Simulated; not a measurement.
# Single-point calculation of TaAgS2

The run: single-point calculation of TaAgS2 (4 atoms in the cell). Method and program: DFT LDA+U, scalar-relativistic, plane waves, PAW, Ueff = 3 eV on Ta atom 2 d, no spin polarisation.

The structure was built on a prototype by a generator; it need not be a known phase. It belongs to a series of runs on one base structure; here: no spin polarisation.

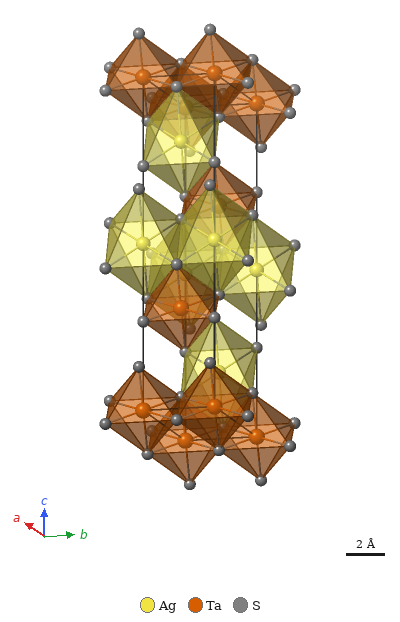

*The structure (polyhedral view of the cell 3 times as large as that of the calculation, set on its symmetry axes, seen at an oblique angle; polyhedra are completed across the faces of the cell). An atom can appear more than once, as a periodic image.*

The input
```yaml
crystal:
  lattice:
    - [1.89823089, 1.09594412, 6.8913025]
    - [-1.89823089, 1.09594412, 6.8913025]
    - [0.0, -2.19188823, 6.8913025]
  atoms:
    - { symbol: Ag, position: [0.5, 0.5, 0.5] }
    - { symbol: Ta, position: [0.0, 0.0, 0.0] }
    - { symbol: S, position: [0.2667, 0.2667, 0.2667] }
    - { symbol: S, position: [0.7333, 0.7333, 0.7333] }
basis:
  ecutwfc: 420
  ecutrho_ratio: 4
kpoints:
  mp_grid: { grid: [6, 6, 6] }
hamiltonian:
  xc: lda
  hubbard: { sites: [{ site: 1, l: d, u_eff: 3.0 }] }
scf:
  occupations: { method: gaussian, width: 0.05 }
  lower_state_search: "off"
  max_iter: 150
output:
  forces: true
  stress: true
  eigenvalues: true
  populations: true
  hubbard: { sites: [{ site: 1, l: d }] }
```

Launch command:
```bash
dft run input.yaml --threads 2 --pin off --max-ram 3072MiB --backend cpu --events-out ev --progress --plain --runs-dir out
```

Log
```
basis.fft_grid_basis auto: the FFT boxes are laid along the combinations [[1, 0, -1], [0, 1, -1], [0, 0, 1]] of the cell's own vectors, 3.796, 3.796 and 7.231 Å long. The dense box has 27×27×50 points. Along the cell's own vectors, as sized, it would have 50×50×50, 3.43 times as many. Of the 12 symmetry operations that the crystal satisfies within crystal.symmetry.tolerance (time reversal apart; of a slab, those that keep its plane) the dense box along the cell's own vectors carries 12, and the one as laid loses 8 of those. basis.fft_grid_basis: typed keeps the cell's own vectors: state it where this run's energies or levels are differenced outside the engine with another run's, or held beside a run that keeps those vectors.
Ag: projections on atomic orbitals take those of the free atom [Ar 3d10] 4s2 4p6 4d10 5s1, of charge +0.00 (hamiltonian.pseudopotentials.projection_atoms); the dataset's partial waves leave at most 1.2e-5 of an orbital's norm unspanned inside its sphere
Ta: projections on atomic orbitals take those of the free atom [Kr 4d10 4f14] 5s2 5p6 5d3 6s2, of charge +0.00 (hamiltonian.pseudopotentials.projection_atoms); the dataset's partial waves leave at most 6.0e-5 of an orbital's norm unspanned inside its sphere
S: projections on atomic orbitals take those of the free atom [Ne] 3s2 3p4, of charge +0.00 (hamiltonian.pseudopotentials.projection_atoms); the dataset's partial waves leave at most 1.6e-7 of an orbital's norm unspanned inside its sphere
Engine: dft, x86_64-unknown-linux-gnu
Pseudopotentials: kind: paw
Pseudopotential: Ag, paw, valence charge 19, recommended cutoff 420 eV (normal), Ag.paw
Pseudopotential: Ta, paw, valence charge 13, recommended cutoff 420 eV (normal), Ta.paw
Pseudopotential: S, paw, valence charge 6, recommended cutoff 420 eV (normal), S.paw
Functional definition: SPW92
  exchange = slater_x
  correlation = pw_c
Crystal: 4 atoms, lattice volume = 86.018 Å³
Basis set: ecut = 420 eV, 1679 PW (Γ), FFT grids on a1−a3, a2−a3, a3
Bands: 27, of which v1, the nominal top of the filled ones, is band 22 counted from 1 (21 counted from 0)
Symmetry: 12 space group operations
Space group: R-3m (ITA 166), of the structure as read, at distance tolerance 4.4e-5 Å
k-points: 32 of 216
Non-local potential: Ag, projectors of the file, l = 0: 3, l = 1: 2, l = 2: 2, l = 3: 1
Non-local potential: Ta, projectors of the file, l = 0: 3, l = 1: 2, l = 2: 2, l = 3: 1
Non-local potential: S, projectors of the file, l = 0: 2, l = 1: 2, l = 2: 2
PAW form: soft (Blöchl's): semilocal exchange-correlation on the pseudo side does not see the compensation charge
PAW frozen core: Ag, regenerated for the run's functional, and the local potential with it (the file was generated under x = pbe(κ = 0.804, μ = 0.2195149727645171), c = pbe(β = 0.06672455060314922))
PAW frozen core: Ta, regenerated for the run's functional, and the local potential with it (the file was generated under x = pbe(κ = 0.804, μ = 0.2195149727645171), c = pbe(β = 0.06672455060314922))
PAW frozen core: S, regenerated for the run's functional, and the local potential with it (the file was generated under x = pbe(κ = 0.804, μ = 0.2195149727645171), c = pbe(β = 0.06672455060314922))
PAW one-centre angular grid: Ag, 590 points (default); XC on 64 Gauss nodes
PAW one-centre angular grid: Ta, 590 points (default); XC on 64 Gauss nodes
PAW one-centre angular grid: S, 110 points (default); XC on 64 Gauss nodes
Initial density: superposition of atomic densities (chi_scale 0.1, normalization cell, long waves of neutral atoms under a Hubbard term (reshape's long-wave potential 0.05 eV rms, cloud 2.75 Å wide))
Initial wavefunctions: pseudopotential atomic-orbital guess
Functional: x = slater, c = lda
SCF iter   1: F=—  HF=-18877.339351 eV  |F-HF|=—  |Δ(HF+E_count)|=         —  Δρ=3.00e-2  dr2=2.34e0  ethr=3.10e-3  ⟨swp⟩=6.0  Hψ=3428  notcnv=0
preconditioner: auto → Kerker (q_TF=auto, 2.440 Å⁻¹)  [metal: Δε(μ)=0.023 eV  Ē_g=6.610 eV  σ=0.050 eV  W_gap=0.24  n_scr=22 (ndim 8)  ℏωp=21.2 eV  f_vac=0.000  D(μ)=2.71/eV (n_scr^D=22)]
SCF iter   2: F=—  HF=-18877.171667 eV  |F-HF|=—  |Δ(HF+E_count)|=   1.68e-1  Δρ=1.68e-2  dr2=9.29e-1  ethr=3.10e-3  ⟨swp⟩=1.3  Hψ=1134  notcnv=0  defer=6
preconditioner: auto → Resta (q_TF=auto, 2.440 Å⁻¹)  ε∞=10.7  [insulator: Δε(μ)=0.076 eV  Ē_g=6.790 eV  σ=0.050 eV  W_gap=0.54  n_scr=22 (ndim 8)  ℏωp=21.2 eV  f_vac=0.000  D(μ)=2.03/eV (n_scr^D=16)  ε∞_Penn≈10.7]
SCF iter   3: F=—  HF=-18877.019336 eV  |F-HF|=—  |Δ(HF+E_count)|=   1.52e-1  Δρ=4.52e-3  dr2=3.02e-2  ethr=2.11e-3  ⟨swp⟩=2.1  Hψ=1267  notcnv=0  defer=17
SCF iter   4: F=—  HF=-18877.015977 eV  |F-HF|=—  |Δ(HF+E_count)|=   3.36e-3  Δρ=2.75e-3  dr2=5.98e-3  ethr=6.87e-5  ⟨swp⟩=2.2  Hψ=1709  notcnv=0  defer=20
SCF iter   5: F=—  HF=-18877.014889 eV  |F-HF|=—  |Δ(HF+E_count)|=   1.09e-3  Δρ=6.32e-4  dr2=6.03e-4  ethr=1.36e-5  ⟨swp⟩=2.0  Hψ=1488  notcnv=0  defer=20
SCF iter   6: F=—  HF=-18877.014901 eV  |F-HF|=—  |Δ(HF+E_count)|=   1.28e-5  Δρ=1.95e-4  dr2=3.50e-5  ethr=1.37e-6  ⟨swp⟩=2.0  Hψ=1202  notcnv=0  defer=20
SCF iter   7: F=—  HF=-18877.014919 eV  |F-HF|=—  |Δ(HF+E_count)|=   1.74e-5  Δρ=4.93e-5  dr2=3.10e-6  ethr=7.95e-8  ⟨swp⟩=2.1  Hψ=1335  notcnv=0  defer=20
SCF iter   8: F=—  HF=-18877.014919 eV  |F-HF|=—  |Δ(HF+E_count)|=   1.38e-7  Δρ=2.05e-5  dr2=7.97e-7  ethr=7.05e-9  ⟨swp⟩=2.0  Hψ=1298  notcnv=0  defer=20
SCF iter   9: F=-18877.014919 eV  HF=-18877.014919 eV  |F-HF|=1.50e-8  |Δ(HF+E_count)|=   7.95e-8  Δρ=5.04e-6  dr2=3.33e-8  ethr=2.27e-10  ⟨swp⟩=6.6  Hψ=3609  notcnv=0
SCF 1 converged in 9 iterations: F = -18877.014919 eV  dr2 = 3.33e-8
  greatest PAW one-centre occupation: 1.002 electrons in one spin orbital (limit 2), on the Ag atom at site 0 (counted from 0), in its partial waves of l = 0
SCF converged after 9 iterations
Free energy (F): -18877.014919 eV
Harris-Foulkes:  -18877.014919 eV  (|F-HF|=1.50e-8)
Internal energy: -18877.012234 eV  (E = F + TS)
E sigma→0 (E₀):  -18877.013576 eV
Entropy (-TS):   -0.002684 eV (-0.671 meV/atom)
Fermi energy:    10.315911 eV
--- Per-component energies (eV) ---
  E_band       = -560.067717
  E_kinetic    = 1100.409815
  E_local      = -4181.983378  (includes V_loc(G=0)·N_el)
  E_nonlocal   = 167.027517
  E_hartree    = 1752.771350
  E_xc         = -587.184639
  E_vxc        = -606.643009  (∫ρ·V_xc dr)
  E_hubbard    = 3.455851  (on-site DFT+U / exact-exchange correction)
  E_vhub       = 1.370677  (the Hubbard potential's part of the band-sum identity)
  E_paw        = -13058.785565  (= ΣΔE_a)
  E_vpaw       = -545.788469  (= ΣTr[D̂ρ^β])
  E_aug_tail   = 0.000410  (compensation charges beyond the density's cutoff)
  E_ewald      = -4074.013700
  E_core_change = 1.290105  (= ΣΔE_core)
  E_smearing   = -0.002684  (= −TS)
  E_closure    = 0.000000  (closes the sum)
  Σ components = -18877.014919   (vs F -18877.014919, Δ=0.00e0)
--- Forces (eV/Å), atoms counted from 1 ---
  atom   1  Ag    -0.00000000     0.00000000     0.00000000
  atom   2  Ta    -0.00000000     0.00000000    -0.00000000
  atom   3  S     -0.00000000    -0.00000000    -0.12254964
  atom   4  S      0.00000000     0.00000000     0.12254964
  max |Σ_I F_I| component: 6.71e-30 eV/Å
--- Stress (GPa, compression-positive) ---
      -18.685063       0.000000      -0.000000
        0.000000     -18.685063       0.000000
       -0.000000       0.000000      -6.821605
  P = ⅓ Tr σ = -14.7306 GPa (-147.306 kbar)
--- Band table (eV; the first three rows and the last of 32) ---
  k-point 0: bands = ["-80.9544", "-59.3140", "-44.5436", "-44.5311", "-44.5311", "-25.7242", "-25.7242", "-25.6877", "-4.2979", "-2.9148", "3.7022", "5.4305", "5.4305", "6.1979", "6.4083", "6.4083", "6.6369", "6.6369", "7.5233", "8.0932", "8.0932", "9.8892", "9.9054", "9.9054", "10.9497", "13.5074", "13.6986"]
  k-point 1: bands = ["-80.9544", "-59.3138", "-44.5435", "-44.5319", "-44.5313", "-25.7427", "-25.7286", "-25.6845", "-4.0412", "-2.9200", "4.0462", "5.2188", "5.5385", "5.9257", "6.2383", "6.2744", "6.3938", "6.6405", "6.9072", "7.7156", "8.2400", "9.9438", "10.2177", "10.5292", "11.7674", "12.6768", "13.3715"]
  k-point 2: bands = ["-80.9544", "-59.3128", "-44.5433", "-44.5335", "-44.5317", "-25.7797", "-25.7373", "-25.6783", "-3.4550", "-2.9310", "4.2471", "4.7645", "5.2338", "5.7319", "5.9847", "6.1714", "6.2544", "6.6907", "6.8686", "7.5818", "7.9375", "9.6867", "10.9228", "11.1814", "11.7692", "13.2479", "13.9376"]
  k-point 31: bands = ["-80.9546", "-59.3140", "-44.5435", "-44.5311", "-44.5311", "-25.7242", "-25.7242", "-25.6878", "-4.2227", "-3.0484", "4.5887", "5.4953", "5.6902", "5.6902", "6.0940", "6.0940", "6.4491", "6.4491", "6.4689", "8.4582", "8.4582", "9.8666", "9.8666", "10.8008", "12.1116", "13.3787", "13.3787"]
Occupation matrices written to [file]
--- Löwdin populations: 4 sites ---
  site symbol       q [e]
     0     Ag     18.6068
     1     Ta     12.3311
     2      S      6.4185
     3      S      6.4185
  spilling = 0.005116 (of n_electrons = 44.000000)
--- Occupation matrices: 1 shell (run DFT+U table (all-electron-ortho-atomic); ε = 2.39e-3) ---
  Ta1 d_5D: site group D3d (-3m)
  Ta1 d_5D -      Tr n = 1.8470  λ = 0.312 0.337 0.337 0.430 0.430  [z2 1.00 (T2g 1.00) A1g(1.00) | 2× x2-y2 0.38 (Eg 0.82) Eg(1.00) | 2× xz 0.38 (T2g 0.82) Eg(1.00)]
  Tr n, λ and their labels are of the run-group-symmetrised matrices; stabiliser: 24 of 24 elements of G0×{1,Θ} (closed), max defect 1.2e-15 at τ = 5.1e-4
```

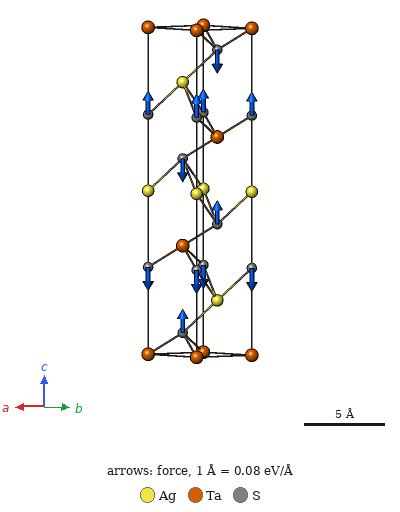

*Forces on the atoms as blue arrows (ball-and-stick view of the cell 3 times as large as that of the calculation, set on its symmetry axes, seen at an oblique angle).*

The largest act on S3, S4 (0.12 eV/Å). Atoms are counted from 1 in the order of the input and aren't labelled in the picture. The geometry is not a stationary point of this energy.

Results in brief

- outcome: converged
- space group (tolerance 0.01 Å): R-3m (166)
- electrons treated: 44
- free energy: −18877.0149 eV
- Fermi energy: 10.316 eV
- gap on the k-point mesh: none (metallic)
- pressure: −14.73 GPa
- largest force (length of the vector): 0.123 eV/Å
- hardware: 2 threads of Intel Xeon (Sapphire Rapids), 16 GiB of memory available, shared host
- wall time: 5.4 s (CPU time 10 s)
- peak memory: 0.5 GiB

Remarks

Spin–orbit coupling is left out, which matters for Ta.
